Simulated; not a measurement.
Single-point calculation of CmC

The run: single-point calculation of CmC (F-43m, 2 atoms in the cell). Method and program: DFT, PBEsol, plane waves, PAW, Ueff = 2 eV on Cm f.

The structure was built on a prototype by a generator; it need not be a known phase.

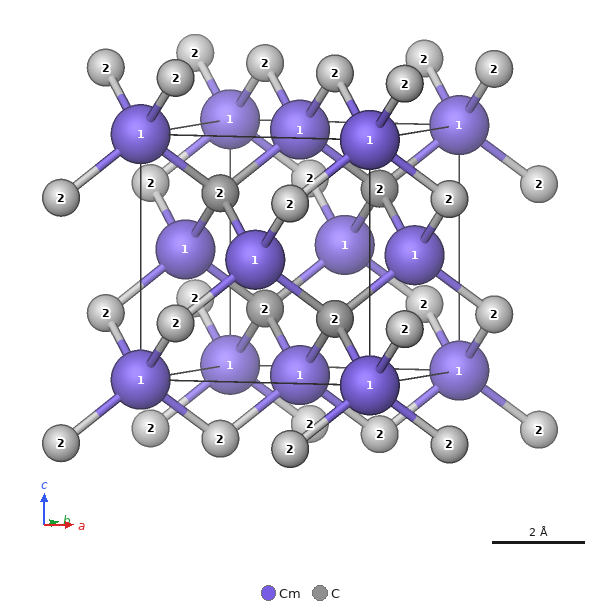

Figure 1. The structure as given in the input (ball-and-stick view of the cell 4 times as large as that of the calculation, set on its symmetry axes, seen at an oblique angle; neighbours outside the cell are drawn fainter; atoms are numbered from 1 in the order of the input).

### Input
```yaml
crystal:
  lattice:
    - [0.0, 2.6979891809, 2.6979891809]
    - [2.6979891809, 0.0, 2.6979891809]
    - [2.6979891809, 2.6979891809, 0.0]
  atoms:
    - { symbol: Cm, position: [0.0, 0.0, 0.0], spin: 6.0 }
    - { symbol: C, position: [0.25, 0.25, 0.25] }
basis:
  ecutwfc: 420
  ecutrho_ratio: 4
kpoints:
  mp_grid: { grid: [10, 10, 10] }
hamiltonian:
  xc: pbesol
  hubbard: { sites: [{ species: Cm, l: f, u_eff: 2.0 }] }
  pseudopotentials: { kind: paw, source: jth }
scf:
  occupations: { method: gaussian, width: 0.05 }
output:
  forces: true
  stress: true
magnetization:
  spin_polarized: true
```

Run on 4 threads of Arm Neoverse N1, 60 GiB of memory available, shared host.

Launched with:
```bash
dft run input.yaml --threads 4 --pin off --max-ram 9216MiB --backend cpu --events-out ev --progress --plain --runs-dir out
```

### What the program printed
```
Error: inconsistent input (hamiltonian.pseudopotentials.source, hamiltonian.xc, hamiltonian.pseudopotentials.xc_functional): this build's library has no table of `source: jth` for `kind: paw` and the PBEsol files: it has one for `kind: paw` and the PBE files, or for `kind: paw` and the LDA files. Leave `source` out
```

### What the run reported

```json
{"quantity": "outcome", "value": "refused by the program"}
{"quantity": "space group (tolerance 0.01 Å)", "value": "F-43m (216)"}
```

### What went wrong

Settings chosen away from the usual ones: hamiltonian.xc = "pbesol", hamiltonian.pseudopotentials = {"kind": "paw", "source": "jth"}. The program refused the input: “inconsistent input (hamiltonian.pseudopotentials.source, hamiltonian.xc, hamiltonian.pseudopotentials.xc_functional): this build's library has no table of `source: jth` for `kind: paw` and the PBEsol files: it has one for `kind: paw` and the PBE files, or for `kind: paw` and the LDA files. Leave `source` out”

Time and hardware: the run behind this (2 atoms in its input) lasted 0.04 s of wall time on 4 threads of Arm Neoverse N1. The machine was shared, and the program was a development build.
